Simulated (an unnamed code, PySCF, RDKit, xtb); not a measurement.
# Which structure has the formula Si2NF?, part 2 of 2

Given the formula Si2NF and nothing else, which arrangement of the atoms is the most stable in the gas at 298.15 K, and what are its properties?

xtb, the unnamed code and PySCF; isolated molecules. Earlier steps stand in the parts before.

## 13. Frequencies after a tight-binding relaxation (GFN2-xTB)

Input file start.xyz:

```xyz
4
c077a
F     -0.350199     0.170607    -1.695965
N      1.442366    -1.143050    -0.346555
Si    -0.179742    -0.573960    -0.241804
Si     2.907862    -1.736801    -0.270966
```

Command:

```
$ xtb start.xyz --gfn 2 --ohess tight
```

What it wrote (excerpt; [...] marks lines left out):

```text
* xtb version 6.7.1
[...]
          :  # basis functions                  28          :
[...]
          :  # electrons                        20          :
[...]
          :  Hamiltonian                  GFN2-xTB          :
[...]
          :  net charge                          0          :
          :  unpaired electrons                  0          :
[...]
   *** convergence criteria satisfied after 14 iterations ***
[...]
   *** GEOMETRY OPTIMIZATION CONVERGED AFTER 21 ITERATIONS ***
[...]
   *** convergence criteria satisfied after 3 iterations ***
[...]
         ::                     SUMMARY                     ::
         :::::::::::::::::::::::::::::::::::::::::::::::::::::
         :: total energy             -11.123717470763 Eh    ::
         :: gradient norm              0.000382806597 Eh/a0 ::
         :: HOMO-LUMO gap              2.290282322606 eV    ::
         ::.................................................::
         :: SCC energy               -11.186542167070 Eh    ::
         :: -> isotropic ES            0.036619613738 Eh    ::
         :: -> anisotropic ES          0.006069053302 Eh    ::
         :: -> anisotropic XC         -0.015915590110 Eh    ::
         :: -> dispersion             -0.003038039664 Eh    ::
         :: repulsion energy           0.062824696307 Eh    ::
         :: add. restraining           0.000000000000 Eh    ::
         :: total charge              -0.000000000000 e     ::
         :::::::::::::::::::::::::::::::::::::::::::::::::::::
[...]
        10        2.0000           -0.3092032              -8.4138 (HOMO)
        11                         -0.2250370              -6.1236 (LUMO)
[...]
     #   Z          covCN         q      C6AA      α(0)
     1   9          0.703    -0.365    13.101     4.274
     2   7          1.643    -0.414    31.442     8.269
     3  14          1.562     0.420   186.471    29.080
     4  14          0.860     0.360   225.541    32.636
[...]
molecular dipole:
                 x           y           z       tot (Debye)
 q only:        0.749      -0.616       0.708
   full:        1.337      -0.591       0.175       3.743
molecular quadrupole (traceless):
[...]
          | TOTAL ENERGY              -11.123717470764 Eh   |
          | TOTAL ENTHALPY            -11.110481475339 Eh   |
          | TOTAL FREE ENERGY         -11.146055480141 Eh   |
          | GRADIENT NORM               0.000382613708 Eh/α |
[...]
```

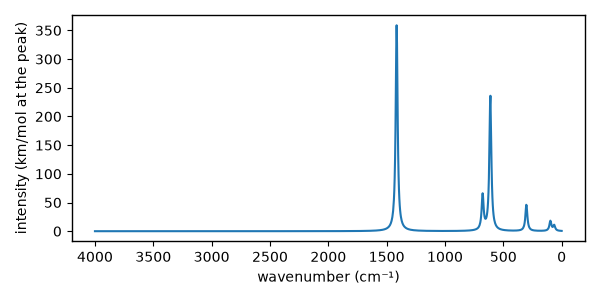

Harmonic infrared spectrum, unscaled, lines broadened by 10 cm⁻¹.

## 14. Electronic excitations (TD-B3LYP/def2-SVPD)

An in-house driver calls PySCF's response routines at TD-B3LYP/def2-SVPD; it has no typed input.

What it wrote:

```text
coarse grid: 5400 points
cycle   1  E = -733.1159559593  dE =  2.910e-01  |g| = 8.487e-01  |ddm| = 2.985e+00
cycle   2  E = -731.8173479413  dE =  1.299e+00  |g| = 2.265e+00  |ddm| = 2.519e+00
cycle   3  E = -733.2573573808  dE = -1.440e+00  |g| = 2.791e-01  |ddm| = 2.010e+00
cycle   4  E = -733.2730515831  dE = -1.569e-02  |g| = 1.954e-01  |ddm| = 4.505e-01
cycle   5  E = -733.2802872069  dE = -7.236e-03  |g| = 3.874e-02  |ddm| = 1.449e-01
cycle   6  E = -733.2807565629  dE = -4.694e-04  |g| = 1.042e-02  |ddm| = 7.379e-02
cycle   7  E = -733.2807873719  dE = -3.081e-05  |g| = 2.098e-03  |ddm| = 1.125e-02
cycle   8  E = -733.2807886479  dE = -1.276e-06  |g| = 3.027e-04  |ddm| = 2.585e-03
final grid: 46448 points
cycle   9  E = -733.3693057088  dE = -3.423e-06  |g| = 1.728e-03  |ddm| = 1.757e-02
cycle  10  E = -733.3693026529  dE =  3.056e-06  |g| = 4.010e-03  |ddm| = 4.150e-03
cycle  11  E = -733.3693062705  dE = -3.618e-06  |g| = 4.518e-04  |ddm| = 3.098e-03
cycle  12  E = -733.3693063228  dE = -5.230e-08  |g| = 1.069e-04  |ddm| = 4.564e-04
cycle  13  E = -733.3693063246  dE = -1.755e-09  |g| = 2.288e-05  |ddm| = 1.038e-04
cycle  14  E = -733.3693063247  dE = -1.855e-10  |g| = 5.106e-06  |ddm| = 5.378e-05
converged SCF energy = -733.3693063247

Static polarisability (au): isotropic 66.711, principal 52.536 52.864 94.733

Singlet excitations
state   eV       nm        f      main configurations
  1   3.2049    386.9   0.02185   H->L 0.98
  2   3.8051    325.8   0.04094   H->L+1 0.96
  3   4.4356    279.5   0.01031   H-1->L 0.96
  4   4.9333    251.3   0.02079   H-2->L 0.55, H-1->L+1 0.41
  5   5.1593    240.3   0.02328   H-2->L+1 0.62, H->L+2 0.34
  6   5.1949    238.7   0.03835   H->L+2 0.59, H-2->L+1 0.36
  7   5.9712    207.6   0.01257   H-3->L 0.80, H-1->L+2 0.14
  8   6.0509    204.9   0.18822   H-1->L+1 0.36, H-2->L 0.25, H->L+3 0.23

Triplet excitations (Tamm-Dancoff, eV): 2.3402 3.2839 3.8205
```

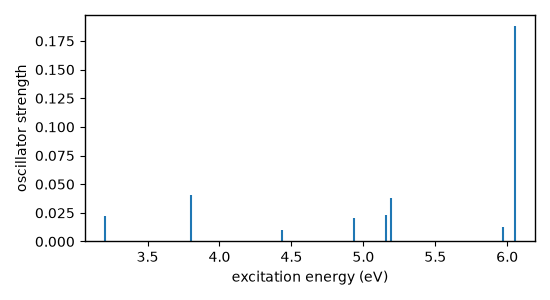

Vertical excitations as sticks.

The roots found:

| excited state | energy (eV) | strength |
| --- | --- | --- |
| 1 | 3.205 | 0.0219 |
| 2 | 3.805 | 0.0409 |
| 3 | 4.436 | 0.0103 |
| 4 | 4.933 | 0.0208 |
| 5 | 5.159 | 0.0233 |
| 6 | 5.195 | 0.0384 |
| 7 | 5.971 | 0.0126 |
| 8 | 6.051 | 0.1882 |

## 15. NMR shieldings (GIAO PBE0/pcSseg-1)

An in-house driver calls PySCF's response routines at GIAO PBE0/pcSseg-1; it has no typed input.

What it wrote:

```text
coarse grid: 5400 points
cycle   1  E = -733.0101931463  dE =  2.788e-01  |g| = 8.244e-01  |ddm| = 2.077e+00
cycle   2  E = -732.1506827767  dE =  8.595e-01  |g| = 1.962e+00  |ddm| = 1.728e+00
cycle   3  E = -733.1353784374  dE = -9.847e-01  |g| = 2.840e-01  |ddm| = 1.420e+00
cycle   4  E = -733.1532938942  dE = -1.792e-02  |g| = 1.294e-01  |ddm| = 2.916e-01
cycle   5  E = -733.1560134072  dE = -2.720e-03  |g| = 2.792e-02  |ddm| = 7.638e-02
cycle   6  E = -733.1562400956  dE = -2.267e-04  |g| = 6.880e-03  |ddm| = 3.795e-02
cycle   7  E = -733.1562526717  dE = -1.258e-05  |g| = 1.037e-03  |ddm| = 5.485e-03
cycle   8  E = -733.1562529777  dE = -3.060e-07  |g| = 1.255e-04  |ddm| = 1.040e-03
final grid: 46448 points
cycle   9  E = -733.1816808966  dE = -6.217e-06  |g| = 4.118e-03  |ddm| = 8.022e-03
cycle  10  E = -733.1816646197  dE =  1.628e-05  |g| = 9.151e-03  |ddm| = 7.526e-03
cycle  11  E = -733.1816843646  dE = -1.974e-05  |g| = 7.218e-04  |ddm| = 5.838e-03
cycle  12  E = -733.1816844625  dE = -9.787e-08  |g| = 2.508e-04  |ddm| = 7.085e-04
cycle  13  E = -733.1816844726  dE = -1.009e-08  |g| = 4.341e-05  |ddm| = 1.505e-04
cycle  14  E = -733.1816844729  dE = -3.017e-10  |g| = 1.658e-05  |ddm| = 5.553e-05
converged SCF energy = -733.1816844729

GIAO shielding tensors (ppm)
atom      isotropic    diamagn.    paramagn.     s11        s22        s33       span
  0 F      110.990     473.440    -362.451   -223.195    247.120    309.044    532.238
  1 N      -82.662     324.741    -407.403   -304.232   -278.081    334.328    638.560
  2 Si     255.888     875.752    -619.863    -56.931    323.428    501.168    558.099
  3 Si     269.599     880.226    -610.627     16.144     48.061    744.592    728.448
```

Isotropic shieldings (absolute, not shifts):

| atoms | shielding (ppm) |
| --- | --- |
| F1 | 111.0 |
| N2 | -82.7 |
| Si3 | 255.9 |
| Si4 | 269.6 |

## 16. The cation at the same geometry (PBE0/def2-TZVPD)

Input file input.yaml:

```yaml
crystal:
  periodic: [false, false, false]
  atoms:
    - {symbol: F, position_ang: [-0.350199, 0.170607, -1.695965]}
    - {symbol: "N", position_ang: [1.442366, -1.143050, -0.346555]}
    - {symbol: Si, position_ang: [-0.179742, -0.573960, -0.241804]}
    - {symbol: Si, position_ang: [2.907862, -1.736801, -0.270966]}
basis:
  gaussian:
    orbitals: def2-TZVPD
total_charge: 1
magnetization:
  spin_polarized: true
  initial_magnetization: 1
hamiltonian:
  xc: pbe0
```

Command:

```
$ dft run input.yaml --threads 1 --pin off --max-ram 2610MiB --events-out events.jsonl --progress --plain --runs-dir runs
```

What it wrote:

```text
Warning: RAYON_NUM_THREADS=1 ignored (pool sized by the plan → 1); use --threads N
Functional definition: PBE0
  name "PBE0"
  parameter a = 0.25
  parameter kappa = 0.804
  parameter beta = 0.06672455060314922
  exchange = (1 - a)*pbe_x(kappa = kappa, mu = beta*pi^2/3) + a*exact_x
  correlation = pbe_c(beta = beta)
968 factors; their error is unknown
mean field evaluation 1: about -19917.6825 eV, gradient 8.5e1 eV
mean field evaluation 2: about -19732.1824 eV, gradient 1.9e2 eV
mean field evaluation 4: about -19940.2519 eV, gradient 3.3e1 eV
mean field evaluation 8: about -19945.3034 eV, gradient 4.0e-1 eV
mean field evaluation 16: about -19945.3344 eV, gradient 2.4e-3 eV
mean field -19945.33435196 eV, -732.9775180012 hartree, gradient 2.4e-5 eV, S^2 0.757527; 0 other end points of the search recorded, 0 dependent functions left out
reference -19945.33438326 eV, -732.9775191517 hartree; 22, 21 occupied and 141, 142 virtual orbitals, 968 factors
Total energy: -19945.33438326 eV, -732.9775191517 hartree
```

Wall time 10 s (1 thread of Arm Neoverse V2, shared host).

Difference from the parent: 8.98 eV.

## 17. The anion at the same geometry (PBE0/def2-TZVPD)

Input file input.yaml:

```yaml
crystal:
  periodic: [false, false, false]
  atoms:
    - {symbol: F, position_ang: [-0.350199, 0.170607, -1.695965]}
    - {symbol: N, position_ang: [1.442366, -1.143050, -0.346555]}
    - {symbol: Si, position_ang: [-0.179742, -0.573960, -0.241804]}
    - {symbol: Si, position_ang: [2.907862, -1.736801, -0.270966]}
basis:
  gaussian:
    orbitals: def2-TZVPD
total_charge: -1
magnetization:
  spin_polarized: true
  initial_magnetization: 1
hamiltonian:
  xc: pbe0
scf:
  lower_state_search: "off"
```

Command:

```
$ dft run input.yaml --threads 1 --pin off --max-ram 2610MiB --events-out events.jsonl --progress --plain --runs-dir runs
```

What it wrote (excerpt; [...] marks lines left out):

```text
Warning: RAYON_NUM_THREADS=1 ignored (pool sized by the plan → 1); use --threads N
Functional definition: PBE0
  name "PBE0"
[...]
968 factors; their error is unknown
[...]
mean field -19955.25354933 eV, -733.3420417812 hartree, gradient 9.6e-6 eV, S^2 0.769656; 0 other end points of the search recorded, 0 dependent functions left out
reference -19955.25358021 eV, -733.3420429161 hartree; 23, 22 occupied and 140, 141 virtual orbitals, 968 factors
Total energy: -19955.25358021 eV, -733.3420429161 hartree
Checks for a lower state left out: stability, starts, cluster_reference, orbital_swaps, neighbouring_geometries, increment
```

Run time: 6 s. Hardware: 1 thread of Arm Neoverse V2, shared host.

Parent less the species with the added electron: 0.94 eV.

## 18. The triplet at the same geometry (PBE0/def2-TZVPD)

Input file input.yaml:

```yaml
crystal:
  periodic: [false, false, false]
  atoms:
    - symbol: F
      position_ang: [-0.350199, 0.170607, -1.695965]
    - symbol: N
      position_ang: [1.442366, -1.143050, -0.346555]
    - symbol: Si
      position_ang: [-0.179742, -0.573960, -0.241804]
    - symbol: Si
      position_ang: [2.907862, -1.736801, -0.270966]
basis:
  gaussian:
    orbitals: def2-TZVPD
magnetization:
  spin_polarized: true
  initial_magnetization: 2
hamiltonian:
  xc: pbe0
```

Command:

```
$ dft run input.yaml --threads 1 --pin off --max-ram 2610MiB --events-out events.jsonl --progress --plain --runs-dir runs
```

What it wrote:

```text
Warning: RAYON_NUM_THREADS=1 ignored (pool sized by the plan → 1); use --threads N
Functional definition: PBE0
  name "PBE0"
  parameter a = 0.25
  parameter kappa = 0.804
  parameter beta = 0.06672455060314922
  exchange = (1 - a)*pbe_x(kappa = kappa, mu = beta*pi^2/3) + a*exact_x
  correlation = pbe_c(beta = beta)
968 factors; their error is unknown
mean field evaluation 1: about -19939.7362 eV, gradient 5.5e1 eV
mean field evaluation 2: about -19875.4181 eV, gradient 1.1e2 eV
mean field evaluation 4: about -19951.1429 eV, gradient 1.6e1 eV
mean field evaluation 8: about -19951.9912 eV, gradient 2.1e-1 eV
mean field evaluation 16: about -19952.0189 eV, gradient 7.0e-4 eV
mean field -19952.01891642 eV, -733.2231712143 hartree, gradient 2.9e-5 eV, S^2 2.016686; 0 other end points of the search recorded, 0 dependent functions left out
reference -19952.01894971 eV, -733.2231724376 hartree; 23, 21 occupied and 140, 142 virtual orbitals, 968 factors
Total energy: -19952.01894971 eV, -733.2231724376 hartree
```

Run time: 9.9 s. Hardware: 1 thread of Arm Neoverse V2, shared host.

It lies 2.30 eV above the singlet.

## 19. Stability of the closed-shell solution (PBE0/def2-SVP)

Input file input.py:

```python
from pyscf import gto, dft

system = gto.Mole()
system.atom = '''
F   -0.350199   0.170607  -1.695965
N    1.442366  -1.143050  -0.346555
Si  -0.179742  -0.573960  -0.241804
Si   2.907862  -1.736801  -0.270966
'''
system.charge = 0
system.verbose = 3
system.basis = 'def2-svp'
system.max_memory = 1860
system.build()

ks = dft.RKS(system, xc='pbe0')
ks = ks.density_fit(auxbasis='def2-universal-jkfit')
ks.grids.level = 3
ks.max_cycle = 100
ks.kernel()
if not ks.converged:
    ks = ks.newton().run(ks.mo_coeff, ks.mo_occ)

etot = ks.e_tot
print('E(%s) = %.9f' % ('PBE0', etot))
mo_i, mo_e, stable_i, stable_e = ks.stability(internal=True, external=True, return_status=True)
print('stable: internal', stable_i, 'external', stable_e)
```

Command:

```
$ OMP_NUM_THREADS=1 python input.py
```

What it wrote:

```text
converged SCF energy = -732.90656464147
E(PBE0) = -732.906564641
<class 'pyscf.df.df_jk.DFRKS'> wavefunction is stable in the internal stability analysis
<class 'pyscf.df.df_jk.DFRKS'> wavefunction is stable in the real -> complex stability analysis
<class 'pyscf.df.df_jk.DFRKS'> wavefunction is stable in the RHF/RKS -> UHF/UKS stability analysis
stable: internal True external True
```

## 20. Outcome

This closing draws on all 2 parts.

```
                                                        quantity                                                                   value
                                          lowest structure found                                           [F][Si][N][Si] ‡, singlet, Cs
                                                   next finalist                        F[Si][N][Si], triplet, 52.9 kcal/mol higher in G
                       share at equilibrium, among the finalists                                                                 100.0 %
                                                          funnel  17 starts, 4 minima at GFN2-xTB, 5 screening runs, 3 relaxed, 2 ranked
harmonic wavenumbers, lowest and highest (B3LYP-D3(BJ)/6-311G**)                                                       107 and 1341 cm⁻¹
                             rotational constants, same geometry                                           0.6815, 0.07347, 0.06632 cm⁻¹
                                 dipole moment (PBE0/def2-TZVPD)                                                                  3.31 D
                                   HOMO energy (PBE0/def2-TZVPD)                                                                -6.96 eV
                                   LUMO energy (PBE0/def2-TZVPD)                                                                -2.62 eV
                                 HOMO–LUMO gap (PBE0/def2-TZVPD)                                                                 4.33 eV
                          lowest excitation (TD-B3LYP/def2-SVPD)                                                     3.20 eV (f = 0.022)
                    strongest of the states computed, same level                                                     6.05 eV (f = 0.188)
             lowest triplet excitation, same level, Tamm-Dancoff                                                                 2.34 eV
                                      vertical ionisation energy                                                                 8.98 eV
                                      vertical electron affinity                                                                 0.94 eV
                                   vertical triplet less singlet                                                                +2.30 eV
```

`[F][Si][N][Si]` ‡ comes out lowest. The margin of 52.9 kcal/mol over the next finalist is beyond the usual error of the last level; it says nothing of structures that weren't ranked. r2SCAN-D4/def2-SVP, B3LYP-D3(BJ)/6-311G**, HF/def2-TZVPP and MP2/def2-TZVPP already put its bonding pattern lowest among the structures in one piece. Lowest found is not proven lowest: the search is finite, and each finalist counts with one conformer.

‡ marks the bonded skeleton alone, with all bonds drawn single: no Lewis structure was assigned that passes a check against the bond lengths.
